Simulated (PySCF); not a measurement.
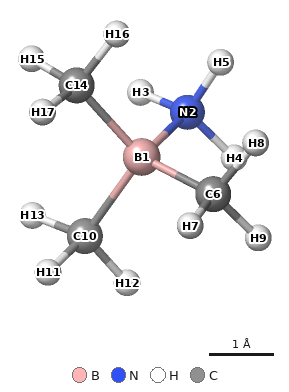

C$_{3}$H$_{12}$BN, before the relaxation. Style: ball-and-stick. Shown at a tilt.

The start comes from GFN2-xTB. Its atoms were then displaced at random by about 0.03 Å.

The calculation used PySCF, PBE0-D3(BJ)/def2-SVP geometry optimisation, gas phase.

```xyz
17

B     0.0614   -0.0758   -0.0951
N    -0.0187   -0.0281    1.5560
H    -1.0225    0.0064    1.8617
H     0.6044    0.8050    1.8860
H     0.4427   -0.8842    1.8499
C     1.5605    0.0251   -0.5159
H     1.7294    0.0117   -1.5867
H     2.1510   -0.8504   -0.1550
H     2.0905    0.9051   -0.0715
C    -0.7985    1.3556   -0.4684
H    -0.8744    1.4787   -1.5498
H    -0.2849    2.2601   -0.0898
H    -1.9021    1.4018   -0.1605
C    -0.8301   -1.3510   -0.5031
H    -1.8185   -1.4178   -0.1522
H    -0.2831   -2.2151   -0.1350
H    -0.8355   -1.4276   -1.6103
```

### Predict the outcome.

Over 5 geometry steps the energy falls by 12.9 kcal/mol. The atom that moves furthest after the best rigid fit is H4 (0.12 Å). By element the largest moves are H 0.12 Å, B 0.10 Å, C 0.06 Å, N 0.02 Å. Some distances before and after: B1–C10 1.711 → 1.621 Å, N2–H4 1.091 → 1.021 Å, B1–C6 1.560 → 1.621 Å, C14–H15 1.051 → 1.106 Å. Among the angles between lasting bonds that change: B1–C14–H16 105.4° → 113.5°, H3–N2–H4 115.6° → 108.1°, C6–B1–C14 121.0° → 113.8°.

History of the run:

```tsv
step	E − E(0), kcal/mol
0	0.00
1	-11.76
2	-12.76
3	-12.84
4	-12.86
5	-12.86
```

The structure at the end:

```xyz
17

B    -0.0016    0.0014   -0.0968
N    -0.0031   -0.0214    1.5731
H    -0.9578    0.0021    1.9345
H     0.4974    0.7862    1.9470
H     0.4487   -0.8669    1.9246
C     1.5677    0.0145   -0.5039
H     1.6681    0.0266   -1.6021
H     2.1214   -0.8778   -0.1556
H     2.1124    0.9050   -0.1371
C    -0.7922    1.3617   -0.4878
H    -0.8327    1.4667   -1.5849
H    -0.3057    2.2809   -0.1103
H    -1.8425    1.3782   -0.1403
C    -0.7785   -1.3555   -0.5253
H    -1.8259   -1.3959   -0.1718
H    -0.2784   -2.2791   -0.1782
H    -0.8261   -1.4273   -1.6248
```

The end point in the same view:

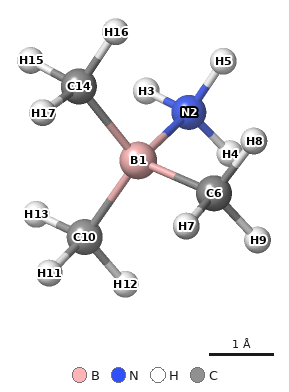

Timing: the PBE0-D3(BJ)/def2-SVP geometry optimisation behind this (17 atoms in its input) took 94 s (wall time) on one thread of Intel Xeon at 2.5 GHz, with a peak memory of 0.55 GiB. The host was shared with other jobs, which can slow a run.
